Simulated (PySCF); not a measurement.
**F$_{2}$H$_{4}$In$_{2}$: density, localisation and related maps**

Input file:

```
{"job": {"kind": "uv", "xc": "PBE0", "basis": "def2-SVPD", "ip": true, "nstates": 10}, "charge": 0, "multiplicity": 1}
In     0.097099    -1.057055    -1.338920
H      1.000044    -0.330209    -2.594065
H     -0.750977    -2.491636    -0.962167
F     -1.075762     0.535427    -0.506462
In    -0.064612     1.034769     1.316970
H     -0.970976     0.283180     2.555541
H      0.780641     2.479178     0.972543
F      1.122754    -0.539304     0.472851
```

Run with:

```sh
OMP_NUM_THREADS=1 python probes_run.py task.json out
```

Geometry: PBE0-D3(BJ)/def2-SVP; core potentials replace the inner electrons of In.

All numbers below come from PBE0/def2-SVPD, SCF density, gas phase, scalar-relativistic core potentials on the heavy atoms (PySCF).

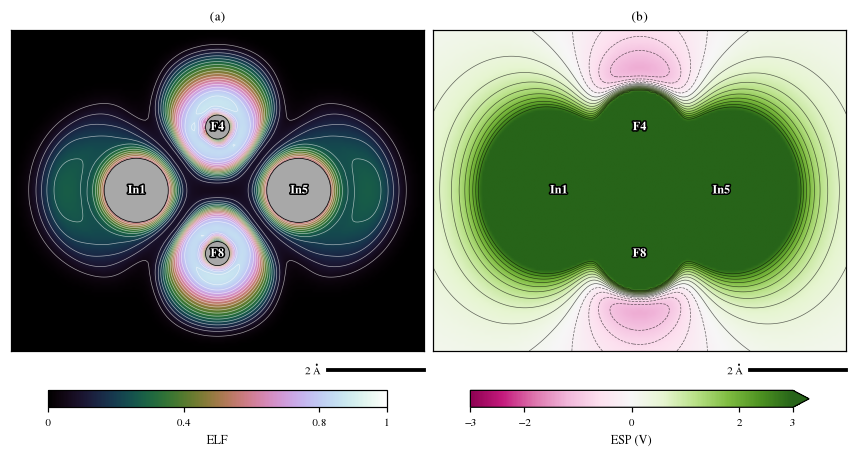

Figure 1. (a) ELF; (b) molecular electrostatic potential on the plane of atoms In1, F4 and In5. Grey discs cover the atomic cores in the ELF map.

> Read the bonding off the picture.

- The plane passes through In and F nuclei.
- In–F (2.14 Å): the ELF is about 0.10 at the midpoint.
- The ELF also peaks beside F8 and F4, away from the bonds: lone-pair regions.
- In this plane, outside the dense part of the molecule, the potential is most negative (−1.3 V) near F4 and F8.

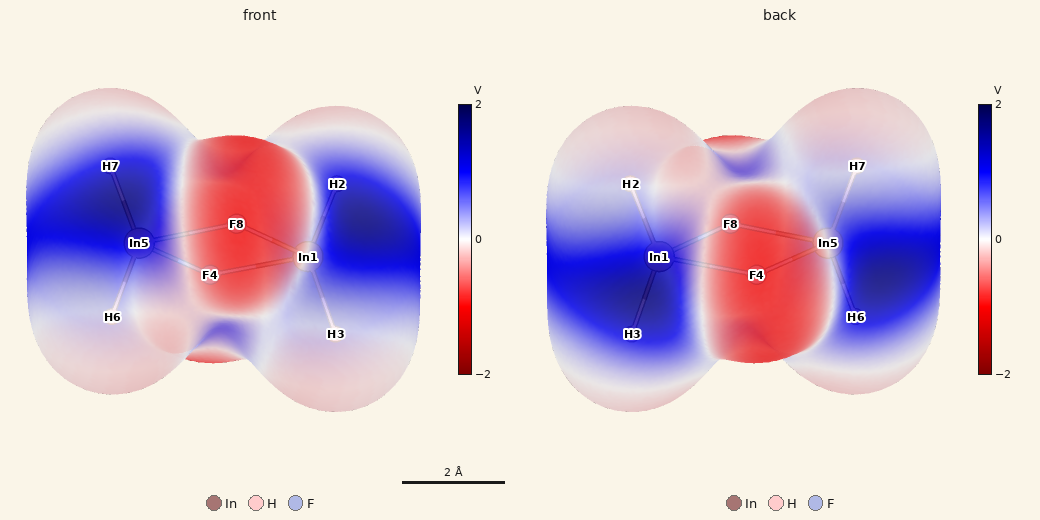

Figure 2. The electrostatic potential painted on the density surface at 0.001 e/bohr³, seen from the front and from behind; red is negative and blue positive.

> Which sites attract a positive test charge, and which a negative one?

A positive charge is drawn to the negative regions and a negative charge to the positive ones. The most negative region (about −0.9 V, or −21 kcal/mol for a unit charge) lies over F4 and F8, the most positive (about +1.7 V, or +39 kcal/mol for a unit charge) over In1 and In5.

Cost: the TDDFT PBE0/def2-SVPD run behind this (8 atoms in its input) took 85 s on one thread of AMD EPYC, with a peak memory of 0.63 GiB. The host was shared, so the time is rough.
